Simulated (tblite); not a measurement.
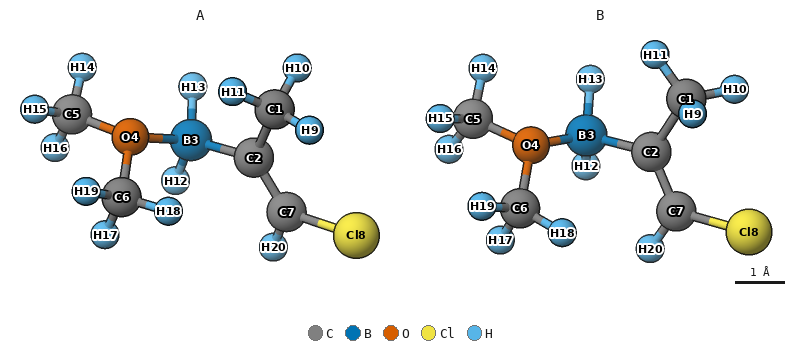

Two geometries of C$_{5}$H$_{12}$BClO, drawn at one scale. One is the start of a relaxation, the other its converged end. Style: ball-and-stick. Shown face on.

Theory: tblite, GFN2-xTB geometry optimisation, gas phase. 

Q: Which geometry has the lower energy?

A: Structure A is the relaxed one. The energy falls by 0.751 eV in 141 geometry steps. H11 moves most after the best rigid fit: 1.18 Å. Largest moves by element: H 1.18 Å, C 0.41 Å, Cl 0.28 Å, B 0.24 Å, O 0.18 Å. Some distances before and after: B3–O4 1.446 → 1.673 Å, O4–C5 1.373 → 1.415 Å, C2–B3 1.565 → 1.606 Å, O4–C6 1.380 → 1.417 Å. Among the angles between lasting bonds that change: O4–B3–H12 115.3° → 105.5°, C2–B3–H12 106.9° → 114.8°, O4–C6–H18 115.0° → 107.2°. Groups turn about C1–C2 by about 40°, C2–B3 by about 30°.

The GFN2-xTB geometry optimisation behind this (20 atoms in its input) took 1.8 s of wall time on one thread of Arm Neoverse N1, with a peak memory of 0.18 GiB. The host was shared with other jobs.
